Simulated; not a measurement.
# C₂H₄ClOSi radical: two torsions

How does the energy of C₂H₄ClOSi, SMILES C=C[SiH]([O])Cl, spin multiplicity 2 change over two coordinates at once? A grid of runs gives the map.

Program: an electronic-structure code. Level of theory: UKS SPW92 (LDA)/def2-SVP. These are calculated values, not measurements.

### 1 The system as given

SMILES `C=C[SiH]([O])Cl`, 9 atoms, charge 0, spin multiplicity 2.

Atoms are counted from 1 here; the program's logs count them from 0.

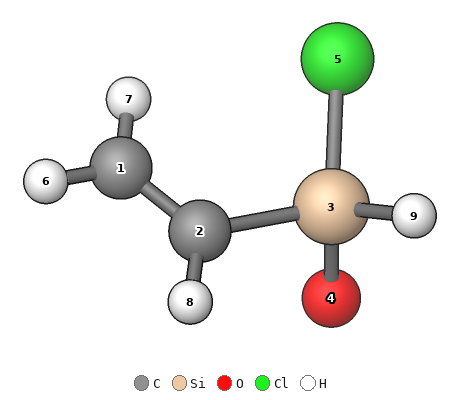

The starting geometry (carbon grey, silicon light orange, oxygen red, chlorine green, hydrogen white); atoms are numbered from 1 in the order of the file.

Coordinates:

```
C    -0.2026    1.2073    0.9172
C     0.1304   -0.0892    0.7572
Si    0.1692   -0.9276   -0.9381
O    -1.1662   -1.8728   -0.7384
Cl    0.0190    0.5247   -2.4259
H    -0.1647    1.6916    1.9096
H    -0.4975    1.8412    0.0631
H     0.3673   -0.7278    1.6268
H     1.4339   -1.6937   -1.1887
```

This geometry comes from a loose relaxation at PBE in a small basis, which is not shown.

### 2 Relaxing the molecule

Input file input.yaml:

```yaml
crystal:
  periodic: [false, false, false]
  atoms:
    - { symbol: C, position_ang: [-0.202643, 1.207272, 0.917188] }
    - { symbol: C, position_ang: [0.130364, -0.089201, 0.757215] }
    - { symbol: Si, position_ang: [0.169183, -0.92765, -0.938067] }
    - { symbol: O, position_ang: [-1.166185, -1.872821, -0.738373] }
    - { symbol: Cl, position_ang: [0.018992, 0.524714, -2.425859] }
    - { symbol: H, position_ang: [-0.164742, 1.691641, 1.909565] }
    - { symbol: H, position_ang: [-0.497512, 1.841194, 0.063133] }
    - { symbol: H, position_ang: [0.367262, -0.727759, 1.626796] }
    - { symbol: H, position_ang: [1.433882, -1.69369, -1.188698] }
magnetization:
  spin_polarized: true
  initial_magnetization: 1
basis:
  gaussian: { orbitals: def2-SVP }
hamiltonian:
  xc: lda
output:
  forces: true
relax:
  f_tol: 0.003
  max_steps: 120
```

Run with:

```bash
dft run input.yaml --threads 1 --pin off --max-ram 2560MiB --backend cpu --events-out ev --progress --plain --runs-dir out
```

Standard output, cut to the lines that bear on the results:

```text
Warning: RAYON_NUM_THREADS=1 ignored (pool sized by the plan → 1); use --threads N
[...]
Functional definition: SPW92
[...]
1082 factors; their error is unknown
[...]
mean field -24469.41192550 eV, -899.2343022991 hartree, gradient 7.3e-6 eV, S^2 0.752832; 6 other end points of the search recorded, 0 dependent functions left out
[...]
reference -24469.41195536 eV, -899.2343033965 hartree; 28, 27 occupied and 70, 71 virtual orbitals, 1082 factors
relax step   1: F+E_penalty+E_count = -24469.41192550 eV  Δ(F+E_penalty+E_count) = +0.000e0 eV  max|allowed force component| = 7.187e-1 eV/Å  Δτ_max = 0.0000 Å  (133 SCF iters, accepted)
[...]
relax step   4: F+E_penalty+E_count = -24469.44221501 eV  Δ(F+E_penalty+E_count) = -1.007e-3 eV  max|allowed force component| = 1.186e-1 eV/Å  Δτ_max = 0.0238 Å  (37 SCF iters, accepted)
[...]
relax step   7: F+E_penalty+E_count = -24469.44503625 eV  Δ(F+E_penalty+E_count) = -1.884e-4 eV  max|allowed force component| = 9.801e-3 eV/Å  Δτ_max = 0.0040 Å  (30 SCF iters, accepted)
[...]
relax step  10: F+E_penalty+E_count = -24469.44522354 eV  Δ(F+E_penalty+E_count) = -2.859e-5 eV  max|allowed force component| = 6.482e-3 eV/Å  Δτ_max = 0.0111 Å  (36 SCF iters, accepted)
[...]
relax step  13: F+E_penalty+E_count = -24469.44524315 eV  Δ(F+E_penalty+E_count) = +3.924e-6 eV  max|allowed force component| = 1.648e-2 eV/Å  Δτ_max = 0.0008 Å  (30 SCF iters, rejected (line search))
[...]
relax step  14: F+E_penalty+E_count = -24469.44524920 eV  Δ(F+E_penalty+E_count) = -2.124e-6 eV  max|allowed force component| = 1.519e-3 eV/Å  Δτ_max = 0.0004 Å  (23 SCF iters, accepted)
1082 factors; their error is unknown
[...]
mean field -24469.44524920 eV, -899.2355269223 hartree, gradient 2.8e-5 eV, S^2 0.752725; 7 other end points of the search recorded, 0 dependent functions left out
[...]
reference -24469.44527915 eV, -899.2355280231 hartree; 28, 27 occupied and 70, 71 virtual orbitals, 1082 factors
Total energy: -24469.44527915 eV, -899.2355280231 hartree
Atom 0 at    -0.213292     1.176297     0.890969 Å, force     0.001519    -0.001125    -0.000269 eV/Å
Atom 1 at     0.135706    -0.110322     0.762661 Å, force    -0.000798     0.000963    -0.000437 eV/Å
Atom 2 at     0.174552    -0.918730    -0.938587 Å, force     0.000958     0.001369    -0.000010 eV/Å
Atom 3 at    -1.166591    -1.783806    -0.672808 Å, force    -0.001004    -0.000570     0.000456 eV/Å
Atom 4 at     0.037424     0.561707    -2.369120 Å, force    -0.000018    -0.000075     0.000120 eV/Å
Atom 5 at    -0.168967     1.692500     1.870476 Å, force    -0.000331     0.000031    -0.000080 eV/Å
Atom 6 at    -0.520670     1.777796     0.012629 Å, force    -0.000524    -0.000083     0.000062 eV/Å
Atom 7 at     0.373111    -0.754244     1.630565 Å, force    -0.000110    -0.000255     0.000271 eV/Å
Atom 8 at     1.437329    -1.687498    -1.203885 Å, force     0.000308    -0.000255    -0.000113 eV/Å
Dipole moment:     0.356351     0.302560     0.396917 e Å
```

It took 25 s on 1 thread of Intel Xeon 6975P-C (Granite Rapids), shared host; peak memory 0.18 GiB.

Energy and force along the way:

| step | energy from step 1 (eV) | largest force component (eV/Å) |
| --- | --- | --- |
| 1 | 0.0000 | 0.7187 |
| 2 | -0.0239 | 0.4620 |
| 3 | -0.0293 | 0.1386 |
| 4 | -0.0303 | 0.1186 |
| 5 | -0.0326 | 0.0716 |
| 6 | -0.0329 | 0.0271 |
| 7 | -0.0331 | 0.0098 |
| 8 | -0.0332 | 0.0105 |
| 9 | -0.0333 | 0.0057 |
| 10 | -0.0333 | 0.0065 |
| 11 | -0.0333 | 0.0062 |
| 12 | -0.0333 | 0.0058 |
| 13 | -0.0333 | 0.0165 |
| 14 | -0.0333 | 0.0015 |

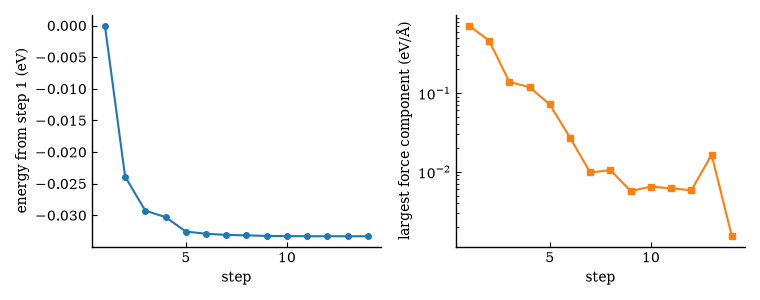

Energy and force, step by step.

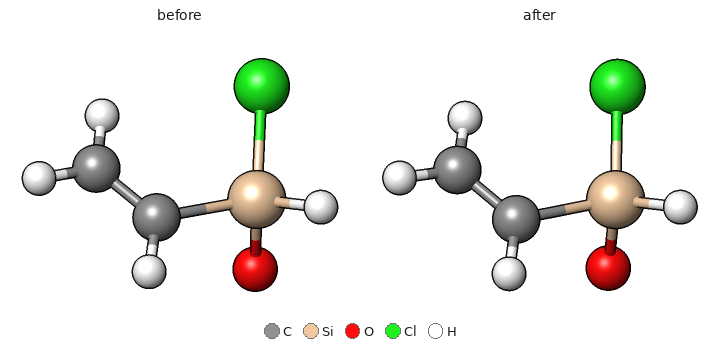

Before and after, at one scale.

Bonds that changed most:

| bond | before (Å) | after (Å) | change (Å) |
| --- | --- | --- | --- |
| Si3–O4 | 1.648 | 1.618 | -0.030 |
| Si3–Cl5 | 2.085 | 2.063 | -0.021 |
| C1–C2 | 1.348 | 1.339 | -0.009 |
| C2–Si3 | 1.892 | 1.884 | -0.008 |
| C1–H7 | 1.104 | 1.108 | +0.004 |
| C1–H6 | 1.105 | 1.108 | +0.003 |
| Si3–H9 | 1.500 | 1.502 | +0.002 |
| C2–H8 | 1.105 | 1.106 | +0.002 |

### 3 Setting up the map

The axes are (1) dihedral H6–C1–C2–Si3: 18 values from −180 to 160 °, periodic; (2) dihedral C1–C2–Si3–O4: 18 values from −180 to 160 °, periodic.

Nothing else is relaxed (all other coordinates rigid). Energies count from the relaxed molecule at the same level. Points are written as (first, second).

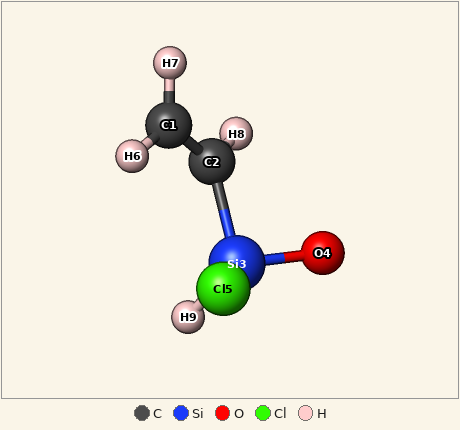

The geometry at (−20°, −140°).

Of the runs on the grid, 3 are shown in the steps below; the others differ only in the two coordinates.

### 4 The run at (−20°, −140°)

Input file input.yaml:

```yaml
crystal:
  periodic: [false, false, false]
  atoms:
    - { symbol: C, position_ang: [-0.213292, 1.176297, 0.890969] }
    - { symbol: C, position_ang: [0.135706, -0.110322, 0.762661] }
    - { symbol: Si, position_ang: [1.223439, -0.933459, 2.062107] }
    - { symbol: O, position_ang: [2.086175, -1.756637, 0.968615] }
    - { symbol: Cl, position_ang: [2.230576, 0.538568, 3.099283] }
    - { symbol: H, position_ang: [-0.168967, 1.6925, 1.870476] }
    - { symbol: H, position_ang: [-0.52067, 1.777796, 0.012629] }
    - { symbol: H, position_ang: [-0.157161, -0.724521, -0.109831] }
    - { symbol: H, position_ang: [0.447774, -1.741069, 3.063159] }
magnetization:
  spin_polarized: true
  initial_magnetization: 1
basis:
  gaussian: { orbitals: def2-SVP }
hamiltonian:
  xc: lda
output:
  forces: true
```

Run with:

```bash
dft run input.yaml --threads 1 --pin off --max-ram 2560MiB --backend cpu --events-out ev --progress --plain --runs-dir out
```

Standard output, cut to the lines that bear on the results:

```text
Warning: RAYON_NUM_THREADS=1 ignored (pool sized by the plan → 1); use --threads N
[...]
Functional definition: SPW92
[...]
1082 factors; their error is unknown
[...]
mean field -24469.09075084 eV, -899.2224993478 hartree, gradient 1.3e-5 eV, S^2 0.753330; 8 other end points of the search recorded, 0 dependent functions left out
[...]
reference -24469.09078085 eV, -899.2225004510 hartree; 28, 27 occupied and 70, 71 virtual orbitals, 1082 factors
Total energy: -24469.09078085 eV, -899.2225004510 hartree
Atom 0 at    -0.213292     1.176297     0.890969 Å, force     0.239206    -0.201205     0.195861 eV/Å
Atom 1 at     0.135706    -0.110322     0.762661 Å, force    -0.641709     0.286685    -0.176127 eV/Å
Atom 2 at     1.223439    -0.933459     2.062107 Å, force    -0.025931     0.048666     0.051451 eV/Å
Atom 3 at     2.086175    -1.756637     0.968615 Å, force     0.112747    -0.193166     0.108416 eV/Å
Atom 4 at     2.230576     0.538568     3.099283 Å, force    -0.165023    -0.077922     0.028315 eV/Å
Atom 5 at    -0.168967     1.692500     1.870476 Å, force     0.549632     0.237621    -0.175391 eV/Å
Atom 6 at    -0.520670     1.777796     0.012629 Å, force    -0.597632    -0.147704     0.073403 eV/Å
Atom 7 at    -0.157161    -0.724521    -0.109831 Å, force     0.490511     0.143889    -0.200146 eV/Å
Atom 8 at     0.447774    -1.741069     3.063159 Å, force     0.038199    -0.096863     0.094218 eV/Å
Dipole moment:    -0.485846     0.230471     0.026096 e Å
```

Wall time 3 s (1 thread of Intel Xeon 6975P-C (Granite Rapids), shared host); peak memory 0.18 GiB.

That is 34 kJ/mol from the zero.

### 5 Grid point (100°, 140°)

Input file input.yaml:

```yaml
crystal:
  periodic: [false, false, false]
  atoms:
    - { symbol: C, position_ang: [-0.213292, 1.176297, 0.890969] }
    - { symbol: C, position_ang: [0.135706, -0.110322, 0.762661] }
    - { symbol: Si, position_ang: [-1.186331, -1.450847, 0.695664] }
    - { symbol: O, position_ang: [-0.420024, -2.294728, -0.452507] }
    - { symbol: Cl, position_ang: [-1.310108, -2.340336, 2.553193] }
    - { symbol: H, position_ang: [-0.168967, 1.6925, 1.870476] }
    - { symbol: H, position_ang: [-0.52067, 1.777796, 0.012629] }
    - { symbol: H, position_ang: [1.190556, -0.442781, 0.7308] }
    - { symbol: H, position_ang: [-2.551274, -0.924596, 0.355098] }
magnetization:
  spin_polarized: true
  initial_magnetization: 1
basis:
  gaussian: { orbitals: def2-SVP }
hamiltonian:
  xc: lda
output:
  forces: true
```

Run with:

```bash
dft run input.yaml --threads 1 --pin off --max-ram 2560MiB --backend cpu --events-out ev --progress --plain --runs-dir out
```

Standard output, cut to the lines that bear on the results:

```text
Warning: RAYON_NUM_THREADS=1 ignored (pool sized by the plan → 1); use --threads N
[...]
Functional definition: SPW92
[...]
1082 factors; their error is unknown
[...]
mean field -24467.37290946 eV, -899.1593698418 hartree, gradient 9.0e-6 eV, S^2 0.827279; 8 other end points of the search recorded, 0 dependent functions left out
[...]
reference -24467.37294076 eV, -899.1593709917 hartree; 28, 27 occupied and 70, 71 virtual orbitals, 1082 factors
Total energy: -24467.37294076 eV, -899.1593709917 hartree
Atom 0 at    -0.213292     1.176297     0.890969 Å, force    -0.108077     0.762924     0.242783 eV/Å
Atom 1 at     0.135706    -0.110322     0.762661 Å, force     1.083648     0.124725    -0.604334 eV/Å
Atom 2 at    -1.186331    -1.450847     0.695664 Å, force     0.037469    -1.765662    -2.252645 eV/Å
Atom 3 at    -0.420024    -2.294728    -0.452507 Å, force    -0.628815     0.461830     0.876153 eV/Å
Atom 4 at    -1.310108    -2.340336     2.553193 Å, force     0.096098     0.280715     0.143069 eV/Å
Atom 5 at    -0.168967     1.692500     1.870476 Å, force     0.744128     0.557140     0.044673 eV/Å
Atom 6 at    -0.520670     1.777796     0.012629 Å, force    -1.231518    -0.009032     0.080467 eV/Å
Atom 7 at     1.190556    -0.442781     0.730800 Å, force    -0.058522    -0.640890     1.191722 eV/Å
Atom 8 at    -2.551274    -0.924596     0.355098 Å, force     0.065590     0.228251     0.278113 eV/Å
Dipole moment:     0.102931     1.071607     0.311465 e Å
```

It took 4.5 s on 1 thread of Intel Xeon 6975P-C (Granite Rapids), shared host; peak memory 0.21 GiB.

On the map this point reads 200 kJ/mol.

### 6 Grid point (−180°, −100°)

Input file input.yaml:

```yaml
crystal:
  periodic: [false, false, false]
  atoms:
    - { symbol: C, position_ang: [-0.213292, 1.176297, 0.890969] }
    - { symbol: C, position_ang: [0.135706, -0.110322, 0.762661] }
    - { symbol: Si, position_ang: [0.047559, -0.955136, -0.918944] }
    - { symbol: O, position_ang: [-1.364714, -1.676561, -0.598491] }
    - { symbol: Cl, position_ang: [0.018131, 0.500358, -2.380997] }
    - { symbol: H, position_ang: [-0.168967, 1.6925, 1.870476] }
    - { symbol: H, position_ang: [-0.52067, 1.777796, 0.012629] }
    - { symbol: H, position_ang: [0.446281, -0.733592, 1.622505] }
    - { symbol: H, position_ang: [1.220348, -1.851262, -1.197362] }
magnetization:
  spin_polarized: true
  initial_magnetization: 1
basis:
  gaussian: { orbitals: def2-SVP }
hamiltonian:
  xc: lda
output:
  forces: true
```

Run with:

```bash
dft run input.yaml --threads 1 --pin off --max-ram 2560MiB --backend cpu --events-out ev --progress --plain --runs-dir out
```

Standard output, cut to the lines that bear on the results:

```text
Warning: RAYON_NUM_THREADS=1 ignored (pool sized by the plan → 1); use --threads N
[...]
Functional definition: SPW92
[...]
1082 factors; their error is unknown
[...]
mean field -24469.43403736 eV, -899.2351148949 hartree, gradient 2.4e-5 eV, S^2 0.752743; 4 other end points of the search recorded, 0 dependent functions left out
[...]
reference -24469.43406723 eV, -899.2351159926 hartree; 28, 27 occupied and 70, 71 virtual orbitals, 1082 factors
Total energy: -24469.43406723 eV, -899.2351159926 hartree
Atom 0 at    -0.213292     1.176297     0.890969 Å, force     0.000813     0.027340     0.015812 eV/Å
Atom 1 at     0.135706    -0.110322     0.762661 Å, force     0.071986    -0.046143    -0.062582 eV/Å
Atom 2 at     0.047559    -0.955136    -0.918944 Å, force     0.137010     0.111786    -0.004579 eV/Å
Atom 3 at    -1.364714    -1.676561    -0.598491 Å, force    -0.028060    -0.022548     0.028518 eV/Å
Atom 4 at     0.018131     0.500358    -2.380997 Å, force    -0.018454    -0.012135    -0.004809 eV/Å
Atom 5 at    -0.168967     1.692500     1.870476 Å, force     0.102794     0.030559    -0.028146 eV/Å
Atom 6 at    -0.520670     1.777796     0.012629 Å, force    -0.110389    -0.037180     0.020040 eV/Å
Atom 7 at     0.446281    -0.733592     1.622505 Å, force    -0.146078    -0.035870     0.040065 eV/Å
Atom 8 at     1.220348    -1.851262    -1.197362 Å, force    -0.009624    -0.015810    -0.004318 eV/Å
Dipole moment:     0.376186     0.260061     0.376660 e Å
```

Wall time 2.2 s (1 thread of Intel Xeon 6975P-C (Granite Rapids), shared host); peak memory 0.17 GiB.

That is 1.1 kJ/mol from the zero.

### 7 The map

324 points were computed. Energies in kJ/mol, from the relaxed molecule at the same level; the table lists every other line.

```
dihedral C1–C2–Si3–O4 (°) ↓, dihedral H6–C1–C2–Si3 (°) →  −180  −140  −100  −60  −20  20   60  100  140
                                                     140    14    86   180  118   20  39  141  200   56
                                                     100     8    90   162  114   13  33  133  198   50
                                                      60     9    92   184  117   14  35  146  203   51
                                                      20    17    95   226  143   30  40  165  224   74
                                                     −20    21    74   217  155   44  32  140  220   95
                                                     −60     9    52   204  135   33  16  118  178   82
                                                    −100     1    49   193  136   25  11  116  161   82
                                                    −140     9    53   199  143   34  16  120  184   84
                                                    −180    23    73   200  134   35  36  135  201   74
```

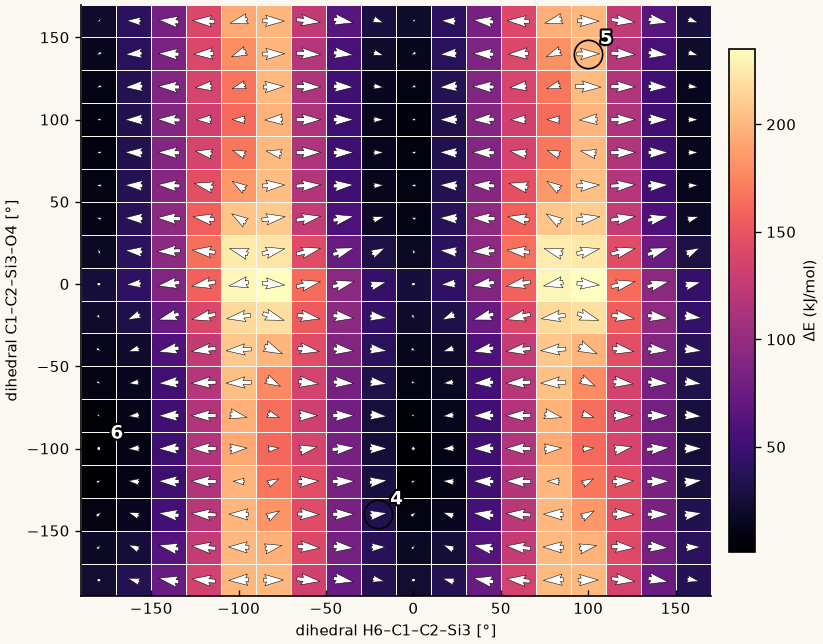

The map; numbers mark the steps of this session that print a point's run. In the figure: one coloured cell a grid point, arrows along the force (downhill), longer where it is stronger.

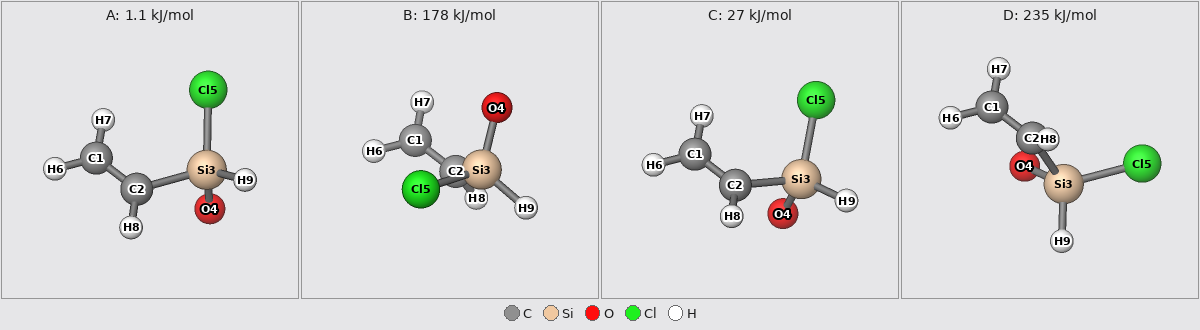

Structures on the grid, at one scale: A at (−180°, −100°); B at (−80°, −60°); C at (160°, −80°); D at (100°, 0°).

The dipole moment (D) at each point:

| dihedral C1–C2–Si3–O4 (°) ↓, dihedral H6–C1–C2–Si3 (°) → | −180 | −140 | −100 | −60 | −20 | 20 | 60 | 100 | 140 |
| --- | --- | --- | --- | --- | --- | --- | --- | --- | --- |
| 140 | 2.99 | 3.44 | 5.49 | 4.74 | 3.48 | 2.77 | 4.73 | 5.38 | 4.07 |
| 100 | 3.14 | 2.95 | 5.30 | 4.70 | 3.62 | 2.84 | 4.86 | 4.93 | 4.13 |
| 60 | 3.01 | 2.96 | 5.21 | 4.55 | 3.46 | 2.75 | 4.53 | 5.11 | 3.96 |
| 20 | 2.54 | 2.66 | 5.34 | 4.33 | 2.95 | 2.39 | 4.13 | 5.14 | 3.53 |
| −20 | 2.45 | 3.33 | 4.92 | 4.07 | 2.29 | 2.79 | 4.13 | 5.15 | 2.95 |
| −60 | 2.76 | 3.67 | 4.58 | 4.17 | 2.46 | 3.16 | 4.27 | 4.97 | 2.95 |
| −100 | 2.85 | 3.88 | 4.66 | 4.67 | 2.45 | 3.31 | 4.48 | 5.18 | 2.70 |
| −140 | 2.81 | 3.91 | 5.25 | 4.57 | 2.59 | 3.25 | 4.63 | 5.51 | 3.29 |
| −180 | 2.81 | 3.78 | 5.43 | 4.67 | 3.13 | 3.06 | 4.67 | 5.43 | 3.82 |

### 8 Results

| quantity | value |
| --- | --- |
| lowest point | (−180°, −100°), 1.1 kJ/mol |
| highest computed point | (100°, 0°), 234 kJ/mol above the lowest |
| dipole moment (D) | 2.29 at (−180°, 0°) to 5.57 at (80°, 160°); 2.85 at the lowest point |
| time for the whole task | 20 min on 1 thread, shared host |

In words: The lowest computed point is at (−180°, −100°), 1.1 kJ/mol from the relaxed molecule at the same level. The highest computed point, (100°, 0°), lies 234 kJ/mol above the lowest. Between some neighbouring points the energy changes steeply; a change of electronic state there was not ruled out.
